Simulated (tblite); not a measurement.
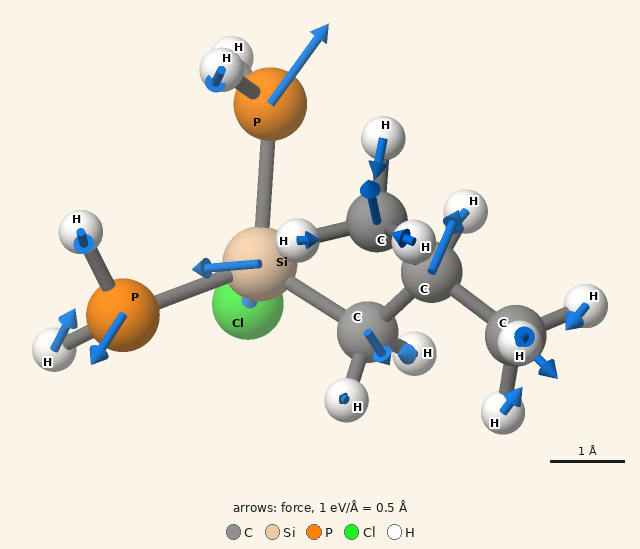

Starting geometry of C4H13ClP2Si with the computed forces as blue arrows. A ball-and-stick model, seen at a tilt.

These are results of tblite, GFN2-xTB geometry optimisation, gas phase, not measurements. 

Question: What follows when this structure is relaxed?

Answer: It isn't relaxed: the largest force vector, on a P atom, is 2.70 eV/Å. The final displacements have little in common with the starting forces (cosine between the two patterns 0.25). An H atom moves most after the best rigid fit: 1.74 Å. Largest moves by element: H 1.74 Å, P 0.66 Å, C 0.63 Å, Cl 0.24 Å, Si 0.12 Å. Among the contacts that change: P–Si 2.172 → 2.274 Å, H–P 1.443 → 1.386 Å, P–Si 2.225 → 2.282 Å, C–Si 1.858 → 1.915 Å. Bond angles that change, for instance: H–P–H 112.0° → 92.5°, H–P–H 109.2° → 92.2°, Si–P–H 110.7° → 94.6°. Among other motions, groups turn about C–C by about 60°, C–C by about 60°. The energy falls by 1.825 eV in 122 geometry steps.

Time and hardware: the GFN2-xTB geometry optimisation behind this (21 atoms in its input) took 2.8 s of wall time on one thread of Arm Neoverse N1, with a peak memory of 0.18 GiB. The host was shared, so the time is rough.
